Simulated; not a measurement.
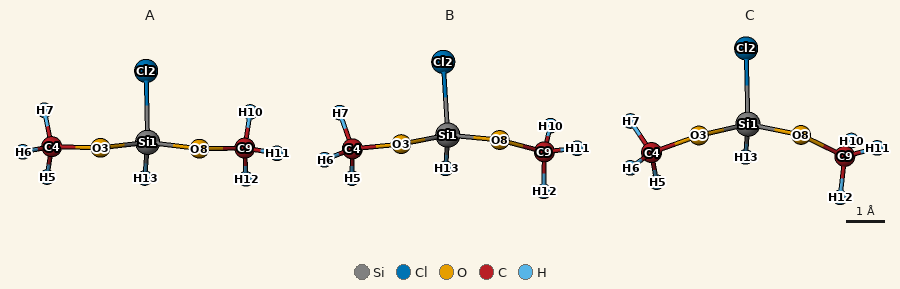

3 geometries from one relaxation of C2H7ClO2Si, in shuffled order. The picture is a ball-and-stick view, seen at a tilt.

The run prepares the start of a later molecular dynamics calculation, from a guessed geometry.

All numbers below come from an electronic-structure code, RKS PBE-D4/STO-3G. Settings: no spin polarisation; force threshold 0.02 eV/Å; at most 40 steps.

Q: Order the frames from highest to lowest energy.

A: C, B, A. They are steps 0, 4, 10, at +0.666 eV, +0.049 eV relative to the last. The largest moves after the best rigid fit, 0.88 Å, are those of H10 and H12. Largest moves by element: H 0.88 Å, Cl 0.65 Å, Si 0.49 Å, O 0.44 Å, C 0.22 Å. Among the contacts that change: O3–C4 1.420 → 1.477 Å, Si1–O3 1.680 → 1.714 Å, Si1–Cl2 2.130 → 2.145 Å, Si1–H13 1.459 → 1.471 Å. Among the angles between lasting bonds that change: Si1–O3–C4 125.0° → 110.0°, O3–Si1–O8 109.5° → 101.5°, Cl2–Si1–H13 109.5° → 103.8°. Among other motions, groups turn about Si1–O8 by about 30°, Si1–O3 by about 25°, O8–C9 by about 20°. Over 9 accepted moves (10 points after the start) the energy falls by 0.666 eV. The largest force component goes from 3 to 0.011 eV/Å. The line search rejected the trial step at point 7 of the run, counted from 0. The forces were under the threshold at step 6 (counted from 0), but the run went on from there.

Limits of the set-up: STO-3G is a minimal basis, so the numbers are rough.

Time and hardware: the PBE-D4/STO-3G relaxation behind this (13 atoms in its input) took 18 s of wall time on one thread of AMD EPYC 9R45 (Zen 5), with a peak memory of 0.17 GiB. Command: `dft run input.yaml --threads 1 --pin off --max-ram 2048MiB --backend cpu --events-out ev --progress --plain --runs-dir out`. The host was shared, and the program was a development build.
